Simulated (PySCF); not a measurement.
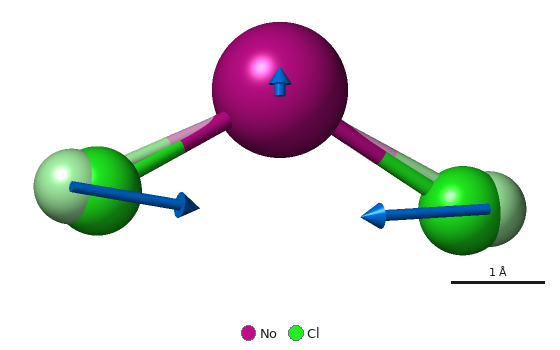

This is a relaxation of NoCl₂. The starting structure is drawn faded, the final one solid; blue arrows show the displacements, 5 times their true length. The two geometries are superimposed by the best rigid fit.

Style: ball-and-stick. Shown at a tilt.

These are results of PySCF 2.14.0, RKS PBE0, No Stuttgart RSC 1997 with ECP60, Cl def2-SVP; non-relativistic Hamiltonian with scalar-relativistic core potentials; density fitting, not measurements. Settings: symmetry kept (C2v).

> Which element moves most?

Chlorine: up to 0.31 Å, against 0.07 Å for nobelium.

> What did the optimiser do to the structure, and how much energy did it gain?

The largest moves after the best rigid fit, 0.31 Å, are those of Cl atoms. By element the largest moves are Cl 0.31 Å, No 0.07 Å. Among the contacts that change: Cl–No 2.732 → 2.501 Å. Among the angles between lasting bonds that change: Cl–No–Cl 131.8° → 121.9°. Over 6 geometry steps the energy falls by 41.0 kJ/mol. Largest force component: 1.5 eV/Å at the start, 0.00063 eV/Å at the end. Cost: 43 s on 2 threads of AMD EPYC 7R43 64-Core Processor (Zen 3), on a shared host, peak memory 0.69 GiB.
